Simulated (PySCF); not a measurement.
C6H13OPS

The calculation's input:

```
{"job": {"kind": "nmr", "xc": "PBE0", "basis": "pcSseg-1"}, "charge": 0, "multiplicity": 1}
C      3.533551     0.732997     0.520071
S      2.824876    -0.934113     0.528984
C      1.505907    -0.687467    -0.699958
P      0.186991     0.477184    -0.077600
C     -0.650783    -0.659455     1.132683
C     -2.095713    -0.193819     1.322274
O     -2.873404    -0.305366     0.154309
C     -2.449854     0.542374    -0.883978
C     -1.065044     0.181024    -1.424277
H      4.321994     0.745923     1.264969
H      3.944330     0.945382    -0.463329
H      2.758390     1.451087     0.776413
H      1.095540    -1.677725    -0.906591
H      1.957212    -0.282800    -1.608944
H     -0.125483    -0.623090     2.089260
H     -0.635933    -1.687814     0.760108
H     -2.103486     0.849413     1.678594
H     -2.601342    -0.819517     2.062799
H     -2.448117     1.589431    -0.538803
H     -3.203345     0.434348    -1.669081
H     -0.833446     0.809683    -2.286380
H     -1.053250    -0.868295    -1.732371
```

Launched as:

```sh
OMP_NUM_THREADS=1 python probes_run.py task.json out
```

Geometry: GFN2-xTB.

The calculation used PBE0/pcSseg-1, SCF density, gas phase, non-relativistic in PySCF 2.14.0.

### Predict the electron density and electron localisation function between the atoms.

C–O (1.41 Å): the density is about 2.1 e/Å³ at the midpoint, with its minimum of 1.8 e/Å³ about 0.5 Å from C; the ELF peaks at about 0.90 between the atoms: a polar covalent bond.
C–P (1.86 Å): ρ at the midpoint is about 1.1 e/Å³; the ELF peaks at about 0.95 between the atoms; localised, covalent bonding.
C–H (1.08 Å): the density is about 2 e/Å³ at the midpoint; the ELF climbs to about 1 towards the hydrogen, as it does in any bond to H; an ordinary covalent bond to hydrogen.

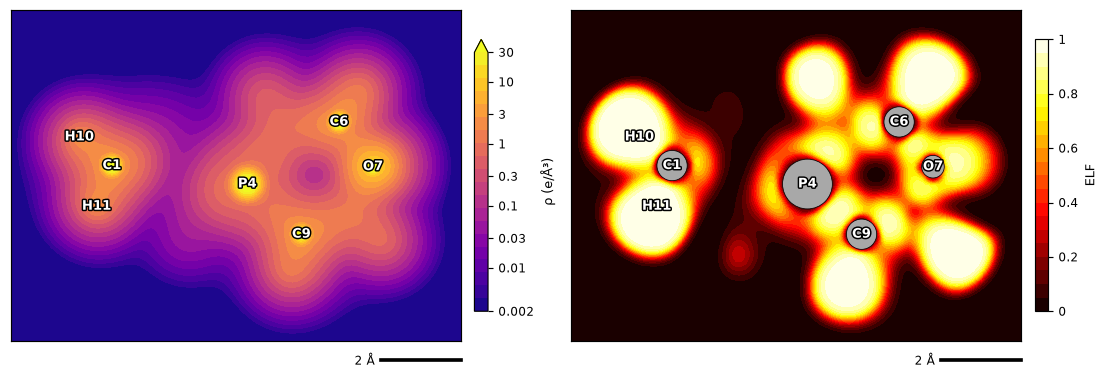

Computed electron density and electron localisation function on the plane of atoms H10, C1 and H11, in this order. Grey discs cover the atomic cores in the ELF map. 

The PBE0/pcSseg-1 NMR shielding run behind this (22 atoms in its input) took 1.7 min of wall time on one thread of Arm Neoverse N1, with a peak memory of 1.1 GiB. The host was shared, so the time is rough.
